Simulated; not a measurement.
Geometry relaxation of Lu

Lu (Fm-3m, 1 atom in the cell), computed with DFT, PBE, PAW with the program's default frozen-core files, scalar-relativistic, no spin polarisation.

The structure was built on a prototype by a generator; it need not be a known phase. It belongs to a series of runs on one base structure; here: cell relaxed at zero pressure. Figures and captions count atoms from 1; the log counts them from 0 in places.

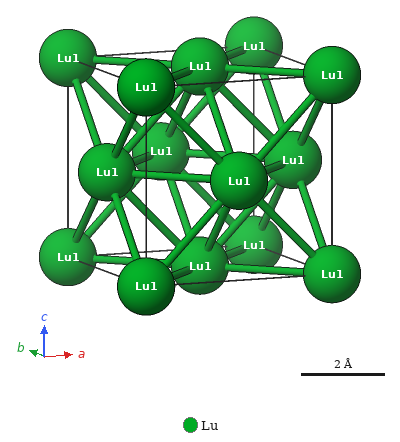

The structure as given in the input (ball-and-stick view of the cell 4 times as large as that of the calculation, set on its symmetry axes, seen slightly off an axis; atoms are numbered from 1 in the order of the input). An atom can appear more than once, as a periodic image. Near neighbours in the periodic cell (some may lie outside the picture): Lu has 12 Lu at 3.46 Å.

### The input
```yaml
crystal:
  lattice:
    - [0.0, 2.4432830035, 2.4432830035]
    - [2.4432830035, 0.0, 2.4432830035]
    - [2.4432830035, 2.4432830035, 0.0]
  atoms:
    - { symbol: Lu, position: [0.0, 0.0, 0.0] }
kpoints:
  mp_grid: { grid: [14, 14, 14] }
scf:
  occupations: { method: fermi_dirac, width: 0.08 }
hamiltonian:
  xc: pbe
  pseudopotentials: { kind: paw }
output:
  forces: true
  stress: true
relax:
  f_tol: 0.005
  max_steps: 40
  cell: {}
```

Machine: 1 thread of AMD EPYC (Zen 3), 64 GiB of memory available, shared host.

Run as:
```bash
dft run input.yaml --threads 1 --pin off --max-ram 3584MiB --backend cpu --events-out ev --progress --plain --runs-dir out
```

### Log
```
Engine: dft, x86_64-unknown-linux-gnu
Pseudopotentials: kind: paw
Pseudopotential: Lu, paw, valence charge 25, recommended cutoff 420 eV (normal), Lu.paw
Functional definition: PBE
  parameter kappa = 0.804
  parameter beta = 0.06672455060314922
  exchange = pbe_x(kappa = kappa, mu = beta*pi^2/3)
  correlation = pbe_c(beta = beta)
Crystal: 1 atoms, lattice volume = 29.171 Å³
Basis set: ecut = 420 eV, 537 PW (Γ), exchange–correlation on 48×48×48 points (8 copies of the dense FFT grid, shifted against one another)
Bands: 17, of which v1, the nominal top of the filled ones, is band 13 counted from 1 (12 counted from 0)
Symmetry: 48 space group operations
Space group: Fm-3m (ITA 225), of the structure as read, at distance tolerance 3.1e-5 Å
k-points: 104 of 2744
Non-local potential: Lu, projectors of the file, l = 0: 3, l = 1: 2, l = 2: 2, l = 3: 3
PAW form: soft (Blöchl's): semilocal exchange-correlation on the pseudo side does not see the compensation charge
PAW one-centre angular grid: Lu, 590 points (default); XC on 64 Gauss nodes
Initial density: superposition of atomic densities (neutral atoms: chi_scale 0, normalization atom), corrected by the library's trained network
Initial wavefunctions: pseudopotential atomic-orbital guess
Functional: x = pbe(κ = 0.804, μ = 0.2195149727645171), c = pbe(β = 0.06672455060314922)
SCF iter   1: F=—  HF=-14732.403159 eV  |F-HF|=—  |Δ(HF+E_count)|=         —  Δρ=1.17e-3  dr2=1.79e-4  ethr=1.77e-3  ⟨swp⟩=5.1  Hψ=9729  notcnv=0
preconditioner: auto → Kerker (q_TF=auto, 2.659 Å⁻¹)  [metal: Δε(μ)=0.006 eV  Ē_g=13.880 eV  σ=0.080 eV  W_gap=0.02  n_scr=14 (ndim 8)  ℏωp=33.0 eV  f_vac=0.000  D(μ)=1.53/eV (n_scr^D=14)]
SCF iter   2: F=—  HF=-14732.400594 eV  |F-HF|=—  |Δ(HF+E_count)|=   2.56e-3  Δρ=1.60e-3  dr2=3.87e-4  ethr=7.14e-7  ⟨swp⟩=4.4  Hψ=6336  notcnv=0
SCF iter   3: F=—  HF=-14732.399826 eV  |F-HF|=—  |Δ(HF+E_count)|=   7.69e-4  Δρ=6.21e-4  dr2=5.32e-5  ethr=7.14e-7  ⟨swp⟩=3.0  Hψ=3754  notcnv=0
SCF iter   4: F=—  HF=-14732.399720 eV  |F-HF|=—  |Δ(HF+E_count)|=   1.05e-4  Δρ=1.86e-4  dr2=1.05e-5  ethr=2.13e-7  ⟨swp⟩=3.2  Hψ=4033  notcnv=0
SCF iter   5: F=—  HF=-14732.399717 eV  |F-HF|=—  |Δ(HF+E_count)|=   3.05e-6  Δρ=3.70e-5  dr2=3.90e-7  ethr=4.21e-8  ⟨swp⟩=2.8  Hψ=3072  notcnv=0
SCF iter   6: F=—  HF=-14732.399717 eV  |F-HF|=—  |Δ(HF+E_count)|=   4.73e-9  Δρ=9.37e-6  dr2=1.43e-8  ethr=4.00e-10  ⟨swp⟩=6.7  Hψ=9255  notcnv=0
SCF iter   7: F=—  HF=-14732.399717 eV  |F-HF|=—  |Δ(HF+E_count)|=   1.79e-7  Δρ=3.89e-6  dr2=2.29e-9  ethr=5.71e-11  ⟨swp⟩=5.8  Hψ=7875  notcnv=0
SCF iter   8: F=-14732.399717 eV  HF=-14732.399717 eV  |F-HF|=1.37e-9  |Δ(HF+E_count)|=   6.77e-8  Δρ=7.42e-7  dr2=1.01e-10  ethr=9.15e-12  ⟨swp⟩=5.7  Hψ=7668  notcnv=0
SCF 1 converged in 8 iterations: F = -14732.399717 eV  dr2 = 1.01e-10
  greatest PAW one-centre occupation: 0.998 electrons in one spin orbital (limit 2), on the Lu atom at site 0 (counted from 0), in its partial waves of l = 0
relax step   1: F+E_penalty+E_count = -14732.39971704 eV  Δ(F+E_penalty+E_count) = +0.000e0 eV  max|allowed force component| = 0.000e0 eV/Å  Δτ_max = 0.0000 Å  P = -0.210 GPa  Ω = 29.171 Å³  (8 SCF iters, dr2 threshold 1.00e-7 eV, accepted)
Crystal: 1 atoms, lattice volume = 29.033 Å³
Initial density: handed on by an earlier stage of this run
Initial wavefunctions: those handed on with the density
iter 1 solved again at ethr=1.25e-7 eV; its pass at ethr=3.10e-3 eV (dr2=3.13e-5 eV) is discarded
SCF iter   1: F=—  HF=-14732.399850 eV  |F-HF|=—  |Δ(HF+E_count)|=         —  Δρ=1.63e-4  dr2=3.47e-6  ethr=1.25e-7  ⟨swp⟩=3.7  Hψ=12167  notcnv=0
preconditioner: auto → Kerker (q_TF=auto, 2.661 Å⁻¹)  [metal: Δε(μ)=0.003 eV  Ē_g=13.897 eV  σ=0.080 eV  W_gap=0.01  n_scr=14 (ndim 8)  ℏωp=33.1 eV  f_vac=0.000  D(μ)=1.52/eV (n_scr^D=14)]
SCF iter   2: F=—  HF=-14732.399849 eV  |F-HF|=—  |Δ(HF+E_count)|=   1.11e-6  Δρ=4.19e-5  dr2=4.30e-7  ethr=1.39e-8  ⟨swp⟩=3.0  Hψ=3926  notcnv=0
SCF iter   3: F=—  HF=-14732.399848 eV  |F-HF|=—  |Δ(HF+E_count)|=   5.91e-7  Δρ=5.27e-5  dr2=3.95e-7  ethr=4.00e-10  ⟨swp⟩=6.8  Hψ=9101  notcnv=0
SCF iter   4: F=-14732.399848 eV  HF=-14732.399848 eV  |F-HF|=3.32e-9  |Δ(HF+E_count)|=   7.19e-8  Δρ=1.23e-5  dr2=4.24e-8  ethr=4.00e-10  ⟨swp⟩=4.2  Hψ=8983  notcnv=0
SCF 2 converged in 4 iterations: F = -14732.399848 eV  dr2 = 4.24e-8
relax step   2: F+E_penalty+E_count = -14732.39984809 eV  Δ(F+E_penalty+E_count) = -1.310e-4 eV  max|allowed force component| = 0.000e0 eV/Å  Δτ_max = 0.0000 Å  P = -0.013 GPa  Ω = 29.033 Å³  energy of the carried Pulay correction = +3.526e-5 eV  (4 SCF iters, dr2 threshold 1.00e-7 eV, accepted)
Initial wavefunctions: pseudopotential atomic-orbital guess (no wavefunctions were taken with the density)
iter 1 solved again at ethr=2.54e-8 eV; its pass at ethr=3.10e-3 eV (dr2=6.36e-6 eV) is discarded
SCF iter   1: F=—  HF=-14732.399812 eV  |F-HF|=—  |Δ(HF+E_count)|=         —  Δρ=1.53e-5  dr2=4.54e-8  ethr=2.54e-8  ⟨swp⟩=6.3  Hψ=18581  notcnv=0
preconditioner: auto → Kerker (q_TF=auto, 2.661 Å⁻¹)  [metal: Δε(μ)=0.003 eV  Ē_g=13.900 eV  σ=0.080 eV  W_gap=0.01  n_scr=14 (ndim 8)  ℏωp=33.1 eV  f_vac=0.000  D(μ)=1.52/eV (n_scr^D=14)]
SCF iter   2: F=—  HF=-14732.399813 eV  |F-HF|=—  |Δ(HF+E_count)|=   8.34e-7  Δρ=9.87e-6  dr2=2.27e-8  ethr=1.82e-10  ⟨swp⟩=2.7  Hψ=3372  notcnv=0
SCF iter   3: F=—  HF=-14732.399813 eV  |F-HF|=—  |Δ(HF+E_count)|=   1.02e-8  Δρ=6.13e-6  dr2=1.03e-8  ethr=9.10e-11  ⟨swp⟩=2.1  Hψ=3097  notcnv=0
SCF iter   4: F=—  HF=-14732.399813 eV  |F-HF|=—  |Δ(HF+E_count)|=   9.25e-9  Δρ=1.54e-6  dr2=7.26e-10  ethr=4.13e-11  ⟨swp⟩=2.9  Hψ=3914  notcnv=0
SCF iter   5: F=—  HF=-14732.399813 eV  |F-HF|=—  |Δ(HF+E_count)|=  1.36e-10  Δρ=4.73e-7  dr2=4.81e-11  ethr=2.90e-12  ⟨swp⟩=2.5  Hψ=3158  notcnv=0
SCF iter   6: F=—  HF=-14732.399813 eV  |F-HF|=—  |Δ(HF+E_count)|=  5.64e-11  Δρ=3.03e-7  dr2=7.89e-12  ethr=1.00e-12  ⟨swp⟩=8.5  Hψ=11416  notcnv=0
SCF iter   7: F=-14732.399813 eV  HF=-14732.399813 eV  |F-HF|=3.64e-12  |Δ(HF+E_count)|=  3.64e-12  Δρ=1.25e-7  dr2=1.44e-12  ethr=1.00e-12  ⟨swp⟩=6.8  Hψ=9377  notcnv=0
SCF 3 converged in 7 iterations: F = -14732.399813 eV  dr2 = 1.44e-12
relax step   3: F+E_penalty+E_count = -14732.39981276 eV  Δ(F+E_penalty+E_count) = +3.533e-5 eV  max|allowed force component| = 0.000e0 eV/Å  Δτ_max = 0.0000 Å  P = -0.013 GPa  Ω = 29.033 Å³  stress off target by 1.34e-2 GPa  SCF on the basis re-selected at this cell (its energy is not comparable with the rows above)  (7 SCF iters)
```

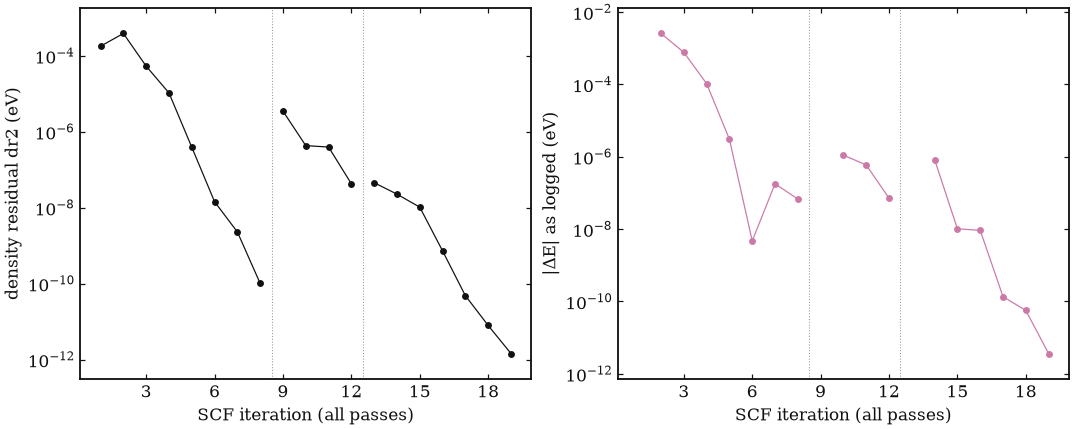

Convergence of the self-consistent field: density residual dr2 and size of the energy change against the SCF iteration. The dotted lines part the SCF passes of the relaxation: geometry steps, rejected trials and re-solves on a re-selected basis. The passes take 8, 4 and 7 iterations.

```
basis re-selected at this cell: Δ(F+E_penalty+E_count) = +3.533e-5 eV, ΔP = -0.001 GPa vs the last step (what re-selecting the basis moved, of the pressure what is left beyond the Pulay correction that the steps carried, after the strain that the cell walked since its last selection, with what the two solves' SCF thresholds leave and, on support functions, any second-order correction that the steps lacked; it is no measure of the basis error at this ecutwfc). This SCF's stress stands 1.34e-2 GPa from its target on what of the cell is left free (relax.cell.stress_tol is 5.00e-2 GPa) and its largest allowed force component is 0.00e0 eV/Å (relax.f_tol is 5.00e-3 eV/Å): within both
SCF converged after 7 iterations
Free energy (F): -14732.399813 eV
Harris-Foulkes:  -14732.399813 eV  (|F-HF|=3.64e-12)
Internal energy: -14732.367600 eV  (E = F + TS)
E sigma→0 (E₀):  -14732.383706 eV
Entropy (-TS):   -0.032213 eV (-32.213 meV/atom)
Fermi energy:    13.827677 eV
--- Per-component energies (eV) ---
  E_band       = -2.030245
  E_kinetic    = 418.008847
  E_local      = -6721.251850  (includes V_loc(G=0)·N_el)
  E_nonlocal   = 576.627234
  E_hartree    = 2815.061763
  E_xc         = -217.755148
  E_vxc        = -257.711458  (∫ρ·V_xc dr)
  E_paw        = -7374.339861  (= ΣΔE_a)
  E_vpaw       = 352.173356  (= ΣTr[D̂ρ^β])
  E_aug_tail   = 0.000037  (compensation charges beyond the density's cutoff)
  E_ewald      = -4228.718622
  E_smearing   = -0.032213  (= −TS)
  E_closure    = 0.000000  (closes the sum)
  Σ components = -14732.399813   (vs F -14732.399813, Δ=0.00e0)
--- Forces (eV/Å), atoms counted from 1 ---
  atom   1  Lu     0.00000000     0.00000000     0.00000000
  max |Σ_I F_I| component: 9.86e-32 eV/Å
--- Stress (GPa, compression-positive) ---
       -0.013361       0.000000       0.000000
        0.000000      -0.013361       0.000000
        0.000000       0.000000      -0.013361
  P = ⅓ Tr σ = -0.0134 GPa (-0.134 kbar)
--- Relaxed structure (2 steps of the walk, 2 accepted, 1 SCFs on fresh bases) ---
  F+E_penalty+E_count = -14732.39981276 eV   max|allowed force component| = 0.000e0 eV/Å   (the final SCF, on the basis selected at the relaxed cell)
  cell:  # Å, volume = 29.0334 Å³
    - [6.050754289063513e-35, 2.4394353505040707, 2.4394353505040707]
    - [2.4394353505040707, 6.369215041119488e-35, 2.4394353505040707]
    - [2.4394353505040707, 2.4394353505040707, 4.7769112808396154e-35]
  atoms:
    - { symbol: Lu, position: [0.0, 0.0, 0.0] }
```

### Trajectory as extended XYZ (Å, eV, eV/Å), 3 frames, from step=1 to step=3
```
1
Lattice="0.0000 2.4433 2.4433 2.4433 0.0000 2.4433 2.4433 2.4433 0.0000" Properties=species:S:1:pos:R:3:forces:R:3 step=1 energy=-14732.39972 pressure_GPa=-0.21
Lu    0.0000    0.0000    0.0000    0.0000   0.0000   0.0000
1
Lattice="0.0000 2.4394 2.4394 2.4394 0.0000 2.4394 2.4394 2.4394 0.0000" Properties=species:S:1:pos:R:3:forces:R:3 step=2 energy=-14732.39985 pressure_GPa=-0.01
Lu    0.0000    0.0000    0.0000    0.0000   0.0000   0.0000
1
Lattice="0.0000 2.4394 2.4394 2.4394 0.0000 2.4394 2.4394 2.4394 0.0000" Properties=species:S:1:pos:R:3:forces:R:3 step=3 energy=-14732.39981 pressure_GPa=-0.01
Lu    0.0000    0.0000    0.0000    0.0000   0.0000   0.0000
```

### Key numbers

```json
{"quantity": "outcome", "value": "converged"}
{"quantity": "space group (tolerance 0.01 Å)", "value": "Fm-3m (225)"}
{"quantity": "electrons treated", "value": "25"}
{"quantity": "free energy", "value": "−14732.3998 eV"}
{"quantity": "Fermi energy", "value": "13.828 eV"}
{"quantity": "pressure", "value": "−0.01 GPa"}
{"quantity": "final volume", "value": "29.03 Å³"}
{"quantity": "largest force (length of the vector) at the end", "value": "under 0.001 eV/Å"}
{"quantity": "final cell", "value": "a = 3.450 Å, b = 3.450 Å, c = 3.450 Å, α = 60.00°, β = 60.00°, γ = 60.00°"}
{"quantity": "wall time", "value": "6.2 s"}
{"quantity": "peak memory", "value": "0.41 GiB"}
```
